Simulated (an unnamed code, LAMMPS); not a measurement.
# Gaps and forces of 47In2O3-53ZnO (mol %) with crystalline order left by the classical run (65 atoms) up the ladder of functionals, part 3 of 4

What does exact exchange change in 47In2O3-53ZnO (mol %) with crystalline order left by the classical run (65 atoms)?

unnamed code; Kohn-Sham DFT, PBE, PAW (set soft_2), plane waves.

The cell: 18 In, 10 Zn and 37 O. The quench rate of 30 K/ps far exceeds what a furnace or splat quench reaches. The starting topology of bonds comes from the classical model. The Brillouin zone is sampled at Γ only, in a cell whose shortest periodic width is 10 Å.

So far. Step 5 (Functional r2SCAN (500 eV)): Forces differ from the reference by 56 meV/Å r.m.s., 19 % of their size; the pressure by -5.8 GPa and the gap by +0.50 eV. It took 34 s and 11 cycles; the reference's time can't be set against it, since the two runs asked for unlike analyses. Step 6 (Functional LDA): Forces differ from the reference by 117 meV/Å r.m.s., 40 % of their size; the pressure by -10 GPa and the gap by -0.11 eV.

**7. Functional PBE0**

PBE0 mixes in a quarter of exact exchange at all ranges.

This step: Kohn-Sham DFT, PBE0, PAW (set soft_2), plane waves (unnamed code).

Contents of input.yaml:

```yaml
crystal:
  lattice:
    - [9.52987, 0.0, 0.0]
    - [0.0, 9.52987, 0.0]
    - [0.0, 0.0, 9.52987]
  atoms:
    [... the 65 atom lines of step 3 ...]
kpoints:
  mp_grid: { grid: [1, 1, 1] }
hamiltonian:
  xc: pbe0
scf:
  occupations: { method: fermi_dirac, width: 0.025 }
output:
  forces: true
  stress: true
  populations: true
  dos:
    method: { smearing: { sigma: 0.08 } }
    de: 0.1
    projected: { site_lists: { In: [In], O: [O], Zn: [Zn] } }
  eigenvalues: true
```

On the command line:

```console
$ dft run input.yaml --threads 4 --pin off --max-ram 8192MiB --backend cpu --events-out ev --progress --plain --runs-dir out
```

Numbers of over 12 decimals in the logs are rounded to 6 here.

What it wrote:

```text
[...]
Crystal: 65 atoms, lattice volume = 865.488 Å³
Basis set: ecut = 420 eV, 16879 PW (Γ), exchange–correlation on 128×128×128 points (8 copies of the dense FFT grid, shifted against one another)
Bands: 353, of which v1, the nominal top of the filled ones, is band 288 counted from 1 (287 counted from 0)
Symmetry: 1 space group operations
[...]
k-points: 1
[...]
SCF iter   1: F=—  HF=-154942.210931 eV  |F-HF|=—  |Δ(HF+E_count)|=         —  Δρ=2.82e-3  dr2=6.87e-2  ethr=1.77e-3  ⟨swp⟩=20.0  Hψ=1860  notcnv=8
[...]
SCF iter   6: F=-154942.246749 eV  HF=-154942.246763 eV  |F-HF|=1.35e-5  |Δ(HF+E_count)|=   4.52e-5  Δρ=7.67e-5  dr2=3.94e-5  ethr=4.30e-9  ⟨swp⟩=5.0  Hψ=1046  notcnv=0
SCF 1 stopped early in 6 iterations: F = -154942.246749 eV  dr2 = 3.94e-5
[...]
Frozen-core exchange: fock
SCF iter   1: F=—  HF=-154997.196644 eV  |F-HF|=—  |Δ(HF+E_count)|=         —  Δρ=1.50e-2  dr2=1.24e0  ethr=6.84e-8  ⟨swp⟩=20.0  Hψ=2313  notcnv=3
[...]
SCF iter   6: F=—  HF=-154997.232179 eV  |F-HF|=—  |Δ(HF+E_count)|=   2.42e-3  Δρ=4.51e-4  dr2=2.64e-3  ethr=6.84e-8  ⟨swp⟩=5.0  Hψ=1231  notcnv=0
SCF iter   7: F=-154997.231592 eV  HF=-154997.231630 eV  |F-HF|=3.82e-5  |Δ(HF+E_count)|=   5.49e-4  Δρ=7.40e-5  dr2=1.46e-4  ethr=5.43e-8  ⟨swp⟩=4.0  Hψ=928  notcnv=0
SCF 2 stopped early in 7 iterations: F = -154997.231592 eV  dr2 = 1.46e-4
[...]
hybrid outer 1: dexx = +5.011e-1 eV, tail = 9.99e-4 eV
Frozen-core exchange: fock
SCF iter   1: F=—  HF=-154997.219113 eV  |F-HF|=—  |Δ(HF+E_count)|=         —  Δρ=9.15e-5  dr2=4.74e-5  ethr=8.67e-7  ⟨swp⟩=11.0  Hψ=860  notcnv=0
[...]
SCF iter   7: F=—  HF=-154997.219153 eV  |F-HF|=—  |Δ(HF+E_count)|=   2.05e-8  Δρ=1.55e-6  dr2=2.02e-8  ethr=1.48e-12 (applied; sched 1.00e-12)  ⟨swp⟩=5.0  Hψ=935  notcnv=0
SCF iter   8: F=-154997.219153 eV  HF=-154997.219153 eV  |F-HF|=4.07e-10  |Δ(HF+E_count)|=   6.29e-9  Δρ=3.20e-7  dr2=5.40e-10  ethr=3.09e-12 (applied; sched 1.00e-12)  ⟨swp⟩=3.0  Hψ=739  notcnv=0
SCF 3 converged in 8 iterations: F = -154997.219153 eV  dr2 = 5.40e-10
[...]
Frozen-core exchange: fock
SCF iter   1: F=—  HF=-154997.219153 eV  |F-HF|=—  |Δ(HF+E_count)|=         —  Δρ=1.43e-6  dr2=1.06e-8  ethr=1.10e-10  ⟨swp⟩=20.0  Hψ=1036  notcnv=2
[...]
SCF iter   2: F=-154997.219153 eV  HF=-154997.219153 eV  |F-HF|=1.98e-9  |Δ(HF+E_count)|=   6.29e-9  Δρ=9.60e-7  dr2=3.46e-9  ethr=3.65e-12 (applied; sched 1.00e-12)  ⟨swp⟩=4.0  Hψ=873  notcnv=0
SCF 4 converged in 2 iterations: F = -154997.219153 eV  dr2 = 3.46e-9
[...]
Free energy (F): -154997.219153 eV
Frozen-core exchange: fock
[...]
Internal energy: -154997.219153 eV  (E = F + TS)
E sigma→0 (E₀):  -154997.219153 eV
Fermi energy:    7.523365 eV
[...]
Σ components = -154997.219153   (vs F -154997.219153, Δ=0.00e0)
--- Forces (eV/Å), atoms counted from 1 ---
  atom   1  In    -0.51193574     0.07009197    -0.26749268
  atom   2  In    -0.09056796     0.14094327    -0.02461614
  atom   3  In     0.18461441    -0.23547230     0.08003126
  atom   4  In     0.07726183    -0.02559717     0.17917793
[...]
atom  65  O      0.29036911     0.11419836     0.13035951
  max |Σ_I F_I| component: 7.89e-5 eV/Å
--- Stress (GPa, compression-positive) ---
       -3.596118      -3.176610      -3.317588
       -3.176610      -5.019290      -2.770848
       -3.317588      -2.770848      -4.707077
  P = ⅓ Tr σ = -4.4408 GPa (-44.408 kbar)
--- Band table (eV) ---
[...]
--- Löwdin populations: 65 sites ---
  site symbol       q [e]
     0     In     11.8518
     1     In     11.8673
     2     In     11.7174
[...]
64      O      6.8781
  spilling = 0.005129 (of n_electrons = 576.000000)
```

Wall time 4.1 min (4 threads of Arm Neoverse V2, shared host); peak memory 2.7 GiB; 16 min of CPU time.

Forces differ from the reference by 102 meV/Å r.m.s., 34 % of their size; the pressure by -6.2 GPa and the gap by +2.3 eV. It took 4.1 min and 23 cycles; the reference's time can't be set against it, since the two runs asked for unlike analyses.

**8. Functional PBEsol**

PBEsol restores the gradient expansion of exchange for slowly varying densities and usually gives shorter bonds in solids than PBE.

This step: Kohn-Sham DFT, PBEsol, PAW (set soft_2), plane waves (unnamed code).

input.yaml, as its differences from that of step 7:

```diff
@@ -10,3 +10,3 @@
 hamiltonian:
-  xc: pbe0
+  xc: pbesol
 scf:
```

What it wrote:

```text
[...]
Crystal: 65 atoms, lattice volume = 865.488 Å³
Basis set: ecut = 420 eV, 16879 PW (Γ), exchange–correlation on 128×128×128 points (8 copies of the dense FFT grid, shifted against one another)
Bands: 353, of which v1, the nominal top of the filled ones, is band 288 counted from 1 (287 counted from 0)
Symmetry: 1 space group operations
[...]
k-points: 1
[...]
SCF iter   1: F=—  HF=-153014.809506 eV  |F-HF|=—  |Δ(HF+E_count)|=         —  Δρ=1.56e-2  dr2=1.69e0  ethr=1.77e-3  ⟨swp⟩=6.0  Hψ=1486  notcnv=0  defer=11
[...]
SCF iter  10: F=—  HF=-153014.356902 eV  |F-HF|=—  |Δ(HF+E_count)|=   4.03e-8  Δρ=5.18e-6  dr2=2.37e-7  ethr=1.52e-10  ⟨swp⟩=2.0  Hψ=580  notcnv=0  defer=58
SCF iter  11: F=-153014.356902 eV  HF=-153014.356902 eV  |F-HF|=2.48e-8  |Δ(HF+E_count)|=   8.30e-8  Δρ=1.88e-6  dr2=3.97e-8  ethr=1.74e-11  ⟨swp⟩=11.0  Hψ=1739  notcnv=0
SCF 1 converged in 11 iterations: F = -153014.356902 eV  dr2 = 3.97e-8
[...]
SCF converged after 11 iterations
Free energy (F): -153014.356902 eV
[...]
Internal energy: -153014.356884 eV  (E = F + TS)
E sigma→0 (E₀):  -153014.356893 eV
Entropy (-TS):   -0.000018 eV (-0.000 meV/atom)
Fermi energy:    7.777964 eV
[...]
Σ components = -153014.356902   (vs F -153014.356902, Δ=0.00e0)
--- Forces (eV/Å), atoms counted from 1 ---
  atom   1  In    -0.47391689     0.12287251    -0.20848030
  atom   2  In    -0.05129432     0.15470690    -0.01686663
  atom   3  In     0.15352557    -0.31872620     0.05394772
  atom   4  In     0.07822227     0.00664049     0.17540674
[...]
atom  65  O      0.42955430     0.06155178     0.07811629
  max |Σ_I F_I| component: 4.99e-5 eV/Å
--- Stress (GPa, compression-positive) ---
       -3.162156      -2.719668      -2.903628
       -2.719668      -4.395658      -2.358672
       -2.903628      -2.358672      -4.051516
  P = ⅓ Tr σ = -3.8698 GPa (-38.698 kbar)
--- Band table (eV) ---
[...]
--- Löwdin populations: 65 sites ---
  site symbol       q [e]
     0     In     11.9835
     1     In     12.0001
     2     In     11.8483
[...]
64      O      6.7996
  spilling = 0.005079 (of n_electrons = 576.000000)
```

Wall time 13 s (4 threads); peak memory 1.2 GiB; 48 s of CPU time.

Forces differ from the reference by 58 meV/Å r.m.s., 19 % of their size; the pressure by -5.7 GPa and the gap by -0.081 eV.

**9. Functional B3LYP**

B3LYP mixes in a fifth of exact exchange at all ranges, with LYP correlation.

This step: Kohn-Sham DFT, B3LYP, PAW (set soft_2), plane waves (unnamed code).

input.yaml, as its differences from that of step 8:

```diff
@@ -10,3 +10,3 @@
 hamiltonian:
-  xc: pbesol
+  xc: b3lyp
 scf:
```

What it wrote:

```text
[...]
Crystal: 65 atoms, lattice volume = 865.488 Å³
Basis set: ecut = 420 eV, 16879 PW (Γ), exchange–correlation on 128×128×128 points (8 copies of the dense FFT grid, shifted against one another)
Bands: 353, of which v1, the nominal top of the filled ones, is band 288 counted from 1 (287 counted from 0)
Symmetry: 1 space group operations
[...]
k-points: 1
[...]
SCF iter   1: F=—  HF=-155291.992211 eV  |F-HF|=—  |Δ(HF+E_count)|=         —  Δρ=1.62e-2  dr2=1.69e0  ethr=1.77e-3  ⟨swp⟩=20.0  Hψ=1824  notcnv=3
[...]
SCF iter   3: F=—  HF=-155291.611224 eV  |F-HF|=—  |Δ(HF+E_count)|=   2.27e-1  Δρ=1.37e-3  dr2=9.92e-3  ethr=2.18e-6  ⟨swp⟩=5.0  Hψ=2071  notcnv=0  defer=16
eigensolver tolerance schedule: the retry pair's looser diagonalisation over-reported the residual by 0.26 of it (diagonalisation noise at 0.27 of the residual, at the tolerance the schedule requests for it); recorded, not acted on — ethr = c·dr2/N_el stays at c = 1.0e-1
SCF iter   4: F=—  HF=-155291.612541 eV  |F-HF|=—  |Δ(HF+E_count)|=   1.32e-3  Δρ=9.30e-4  dr2=5.72e-3  ethr=1.72e-6  ⟨swp⟩=17.0  Hψ=825  notcnv=0  defer=4
[...]
SCF iter   7: F=-155291.612721 eV  HF=-155291.612744 eV  |F-HF|=2.27e-5  |Δ(HF+E_count)|=   2.05e-5  Δρ=6.44e-5  dr2=3.35e-5  ethr=1.02e-8  ⟨swp⟩=4.0  Hψ=913  notcnv=0  defer=2
SCF 1 stopped early in 7 iterations: F = -155291.612721 eV  dr2 = 3.35e-5
[...]
Frozen-core exchange: fock
SCF iter   1: F=—  HF=-155354.249891 eV  |F-HF|=—  |Δ(HF+E_count)|=         —  Δρ=1.27e-2  dr2=9.32e-1  ethr=5.82e-8  ⟨swp⟩=19.0  Hψ=2300  notcnv=0
[...]
SCF iter   7: F=—  HF=-155354.188984 eV  |F-HF|=—  |Δ(HF+E_count)|=   5.45e-4  Δρ=1.10e-4  dr2=1.29e-4  ethr=5.82e-8  ⟨swp⟩=4.0  Hψ=844  notcnv=0
SCF iter   8: F=-155354.188955 eV  HF=-155354.188963 eV  |F-HF|=8.58e-6  |Δ(HF+E_count)|=   2.12e-5  Δρ=4.07e-5  dr2=4.17e-5  ethr=1.75e-8  ⟨swp⟩=3.0  Hψ=766  notcnv=0
SCF 2 stopped early in 8 iterations: F = -155354.188955 eV  dr2 = 4.17e-5
[...]
hybrid outer 1: dexx = +2.666e-1 eV, tail = 3.93e-4 eV
Frozen-core exchange: fock
SCF iter   1: F=—  HF=-155354.182496 eV  |F-HF|=—  |Δ(HF+E_count)|=         —  Δρ=8.14e-5  dr2=5.34e-5  ethr=3.41e-7  ⟨swp⟩=13.0  Hψ=858  notcnv=0
[...]
SCF iter   5: F=—  HF=-155354.182504 eV  |F-HF|=—  |Δ(HF+E_count)|=   3.48e-7  Δρ=4.41e-6  dr2=1.25e-7  ethr=2.69e-11  ⟨swp⟩=7.0  Hψ=959  notcnv=0  defer=16
SCF iter   6: F=-155354.182504 eV  HF=-155354.182504 eV  |F-HF|=2.01e-9  |Δ(HF+E_count)|=   2.64e-8  Δρ=6.49e-7  dr2=8.37e-9  ethr=1.89e-11  ⟨swp⟩=4.0  Hψ=781  notcnv=0  defer=12
SCF 3 converged in 6 iterations: F = -155354.182504 eV  dr2 = 8.37e-9
[...]
Free energy (F): -155354.182503 eV
Frozen-core exchange: fock
[...]
Internal energy: -155354.182503 eV  (E = F + TS)
E sigma→0 (E₀):  -155354.182503 eV
Fermi energy:    7.733344 eV
[...]
Σ components = -155354.182503   (vs F -155354.182503, Δ=2.91e-11)
--- Forces (eV/Å), atoms counted from 1 ---
  atom   1  In    -0.54544538     0.10028633    -0.27207726
  atom   2  In    -0.12540973     0.16648558     0.03332406
  atom   3  In     0.18410287    -0.33429843     0.05662676
  atom   4  In     0.09693414    -0.01509203     0.12702098
[...]
atom  65  O      0.32445025     0.10405312     0.16075134
  max |Σ_I F_I| component: 1.43e-4 eV/Å
--- Stress (GPa, compression-positive) ---
        1.183008      -3.039943      -3.257156
       -3.039943      -0.378790      -2.763383
       -3.257156      -2.763383      -0.116659
  P = ⅓ Tr σ = 0.2292 GPa (2.292 kbar)
--- Band table (eV) ---
[...]
--- Löwdin populations: 65 sites ---
  site symbol       q [e]
     0     In     11.8493
     1     In     11.8662
     2     In     11.7297
[...]
64      O      6.8760
  spilling = 0.004839 (of n_electrons = 576.000000)
```

It took 3.2 min on 4 threads; peak memory 2.7 GiB; 12 min of CPU time.

Forces differ from the reference by 67 meV/Å r.m.s., 23 % of their size; the pressure by -1.6 GPa and the gap by +1.9 eV. It took 3.2 min and 21 cycles; the reference's time can't be set against it, since the two runs asked for unlike analyses.

**10. Cost against change**

Each row is set against the plane-wave reference (Kohn-Sham DFT, PBE, PAW (set soft_2), plane waves; r.m.s. force component 0.296 eV/Å). Times are for 4 threads of Arm Neoverse V2, shared host. The reference's time includes grids, which some other runs skip.

| run | Δ force, r.m.s. (meV/Å) | share of r.m.s. force (%) | Δ pressure (GPa) | Δ gap (eV) | cycles | time | host memory (GiB) |
| --- | --- | --- | --- | --- | --- | --- | --- |
| reference | - | - | - | - | 10 | 16 s | 1.2 |
| functional HSE06 | 103 | 34.6 | -6.10 | 1.56 | 23 | 3.8 min | 2.6 |
| functional r2SCAN (500 eV) | 56.0 | 18.9 | -5.80 | 0.503 | 11 | 34 s | 2.4 |
| functional LDA | 117 | 39.5 | -10.5 | -0.111 | 12 | 13 s | 1.1 |
| functional PBE0 | 102 | 34.5 | -6.24 | 2.28 | 23 | 4.1 min | 2.7 |
| functional PBEsol | 57.7 | 19.5 | -5.67 | -0.0808 | 11 | 13 s | 1.2 |
| functional B3LYP | 67.2 | 22.7 | -1.57 | 1.88 | 21 | 3.2 min | 2.7 |

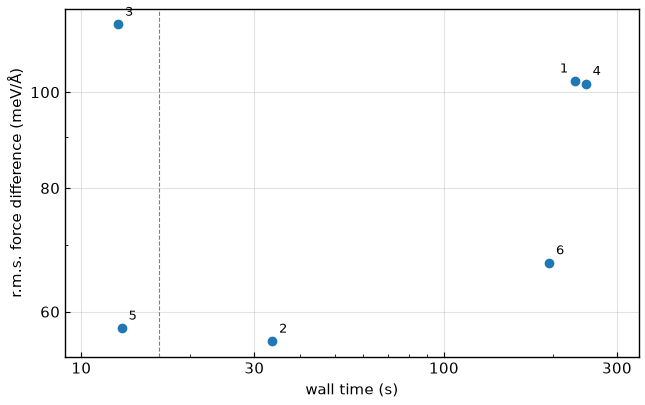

Force difference from the reference against wall time; the dashed line marks the reference's time. Points: 1 functional HSE06; 2 functional r2SCAN (500 eV); 3 functional LDA; 4 functional PBE0; 5 functional PBEsol; 6 functional B3LYP.

**11. The reference in detail**

The comparisons rest on this run, so its electronic structure is set out here.

Neighbours are counted within 2.73 Å (O-In), 2.50 Å (O-Zn).

Length of the force by element and coordination:

| element | coordination | atoms | mean length of the force (eV/Å) | spread | least | most |
| --- | --- | --- | --- | --- | --- | --- |
| In | all | 18 | 0.390 | 0.176 | 0.103 | 0.690 |
| In | 4 | 4 | 0.506 | 0.108 | 0.424 | 0.690 |
| In | 5 | 2 | 0.487 | 0.0299 | 0.458 | 0.517 |
| In | 6 | 12 | 0.335 | 0.182 | 0.103 | 0.615 |
| O | all | 37 | 0.544 | 0.204 | 0.131 | 1.03 |
| O | 3 | 9 | 0.419 | 0.243 | 0.131 | 0.783 |
| O | 4 | 19 | 0.584 | 0.183 | 0.269 | 1.03 |
| O | 5 | 8 | 0.591 | 0.154 | 0.388 | 0.873 |
| O | 6 | 1 | 0.543 | 0 | 0.543 | 0.543 |
| Zn | all | 10 | 0.334 | 0.140 | 0.128 | 0.589 |
| Zn | 4 | 2 | 0.584 | 0.005 | 0.579 | 0.589 |
| Zn | 5 | 5 | 0.233 | 0.0556 | 0.128 | 0.287 |
| Zn | 6 | 3 | 0.334 | 0.0377 | 0.289 | 0.381 |

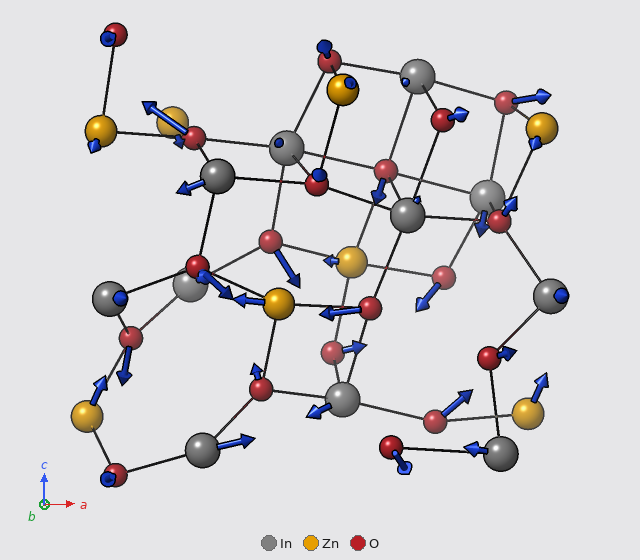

Forces as arrows; the longest in the cell is 1.03 eV/Å. Drawn is a slice 5 Å thick, seen along the normal of the ac plane.

Löwdin charges by element and coordination (they lack the spilled electrons, 0.043 e an atom on average):

| element | coordination | atoms | mean charge (e) | spread | least | most |
| --- | --- | --- | --- | --- | --- | --- |
| In | all | 18 | 1.10 | 0.0521 | 1.02 | 1.21 |
| In | 4 | 4 | 1.18 | 0.0161 | 1.17 | 1.21 |
| In | 5 | 2 | 1.11 | 0.0011 | 1.11 | 1.12 |
| In | 6 | 12 | 1.08 | 0.0348 | 1.02 | 1.14 |
| O | all | 37 | -0.862 | 0.0642 | -1.01 | -0.751 |
| O | 3 | 9 | -0.809 | 0.0544 | -0.883 | -0.751 |
| O | 4 | 19 | -0.874 | 0.0519 | -0.950 | -0.804 |
| O | 5 | 8 | -0.894 | 0.0695 | -1.01 | -0.802 |
| O | 6 | 1 | -0.847 | 0 | -0.847 | -0.847 |
| Zn | all | 10 | 1.48 | 0.0065 | 1.47 | 1.50 |
| Zn | 4 | 2 | 1.48 | 0.0123 | 1.47 | 1.50 |
| Zn | 5 | 5 | 1.48 | 0.0046 | 1.48 | 1.49 |
| Zn | 6 | 3 | 1.48 | 0.0017 | 1.48 | 1.49 |

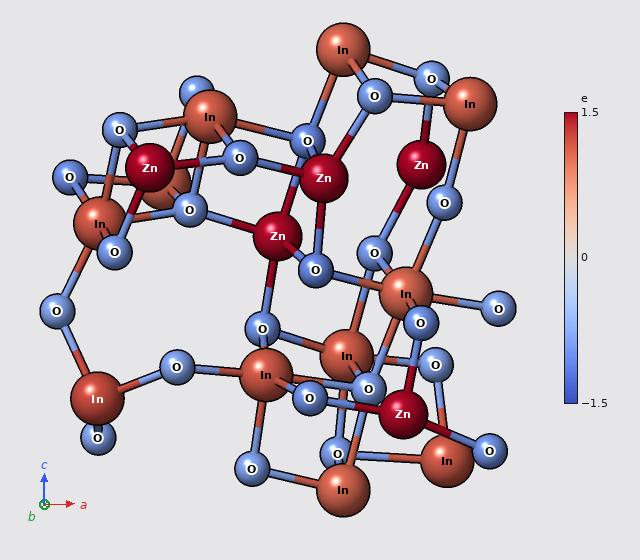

Atoms coloured by Löwdin charge. Drawn is a slice 6 Å thick, seen along the normal of the ac plane.

States in the cell by windows of 1 eV, zero at the Fermi level; the larger projections on atomic orbitals stand beside the total:

| from (eV) | to (eV) | total | O p | Zn d | In p | O s | In d |
| --- | --- | --- | --- | --- | --- | --- | --- |
| -18 | -17 | 49.4 | 0.1 | 0.2 | 5.2 | 37.4 | 4.2 |
| -17 | -16 | 21.6 | 0.0 | 0.2 | 2.2 | 17.0 | 1.5 |
| -16 | -14 | 0.0 | 0.0 | 0.0 | 0.0 | 0.0 | 0.0 |
| -14 | -13 | 39.0 | 1.0 | 0.0 | 0.1 | 0.2 | 37.6 |
| -13 | -12 | 127.9 | 2.1 | 0.1 | 0.6 | 2.8 | 122.0 |
| -12 | -11 | 13.2 | 0.3 | 0.0 | 0.1 | 1.9 | 10.8 |
| -11 | -7 | 0.0 | 0.0 | 0.0 | 0.0 | 0.0 | 0.0 |
| -7 | -6 | 7.8 | 3.6 | 2.1 | 0.2 | 0.1 | 0.1 |
| -6 | -5 | 65.6 | 18.2 | 39.7 | 1.7 | 0.7 | 0.4 |
| -5 | -4 | 68.7 | 18.1 | 42.9 | 2.1 | 0.8 | 0.4 |
| -4 | -3 | 35.3 | 21.0 | 6.8 | 3.1 | 0.9 | 0.4 |
| -3 | -2 | 41.7 | 33.2 | 2.7 | 3.5 | 0.6 | 0.5 |
| -2 | -1 | 60.4 | 52.9 | 2.8 | 2.1 | 0.5 | 1.0 |
| -1 | 0 | 42.4 | 38.2 | 2.4 | 0.4 | 0.1 | 0.5 |
| 0 | 1 | 2.0 | 0.1 | 0.0 | 0.0 | 0.5 | 0.0 |
| 1 | 3 | 0.0 | 0.0 | 0.0 | 0.0 | 0.0 | 0.0 |
| 3 | 4 | 12.0 | 3.9 | 0.0 | 1.7 | 1.4 | 0.0 |
| 4 | 5 | 14.7 | 3.9 | 0.0 | 2.6 | 1.1 | 0.0 |

The curve was stored every 0.10 eV, coarse against its broadening of 0.08 eV, so these counts are rough.

Between -19 and -18 eV lie 3 more states.

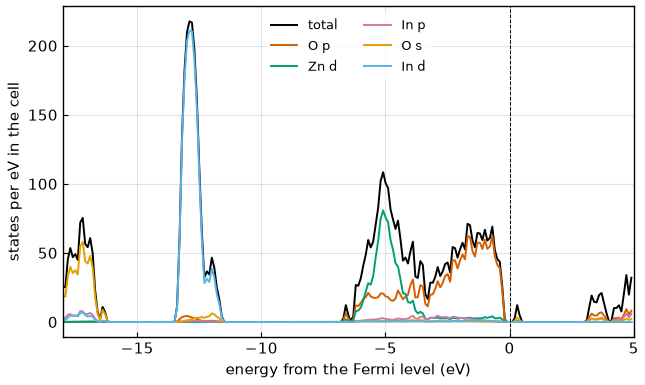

Total and projected density of states, with the broadening of the input.

The levels nearest the highest filled one (over half full), pooled over k-points and spins:

| level less the highest filled one (eV) | occupation |
| --- | --- |
| -0.177 | 2 |
| -0.163 | 2 |
| -0.113 | 2 |
| -0.0315 | 2 |
| -0.01 | 2 |
| 0 | 2 |
| 0.656 | 0 |
| 3.59 | 0 |
| 3.69 | 0 |
| 3.83 | 0 |
| 3.98 | 0 |
| 4.02 | 0 |

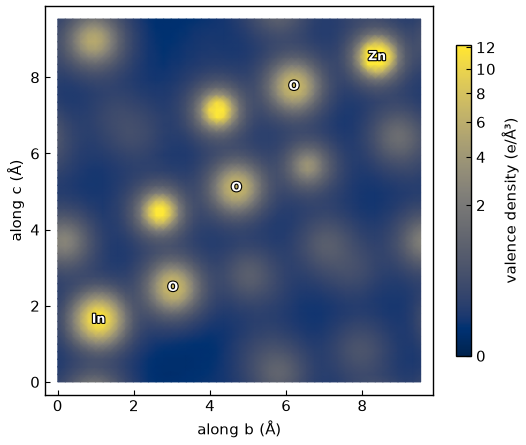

Valence density in the bc plane at fractional x = 0.559, with atoms of In and Zn and O within 0.2 Å of it. It is the smooth field of the valence electrons, not physical close to the nuclei. The map starts off the cell's origin, so that atoms lie inside it. The colour scale is stretched toward low values.

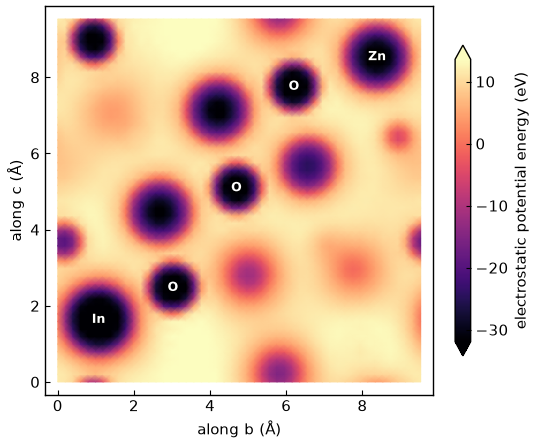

Electrostatic potential energy in the bc plane at fractional x = 0.559, with atoms of In and Zn and O within 0.2 Å of it. With pseudopotentials it is smooth inside the atoms' cores, unlike the true potential. The map starts off the cell's origin, so that atoms lie inside it.

Mean Löwdin charges: In +1.10, O -0.86, Zn +1.48 e (they miss 0.49 % of the electrons, so they add up to more than the cell's charge).

(Continued in part 4 of 4.)

[Logs are printed without paths, hosts, clocks, repeated set-up lines and the standing remarks that a program may print on its own settings, such as how far it seeks lower states.]

[Hosts, paths, dates, database ids (printed as entryN), source tags and the programs' standing remarks are cut or masked in the printed files.]
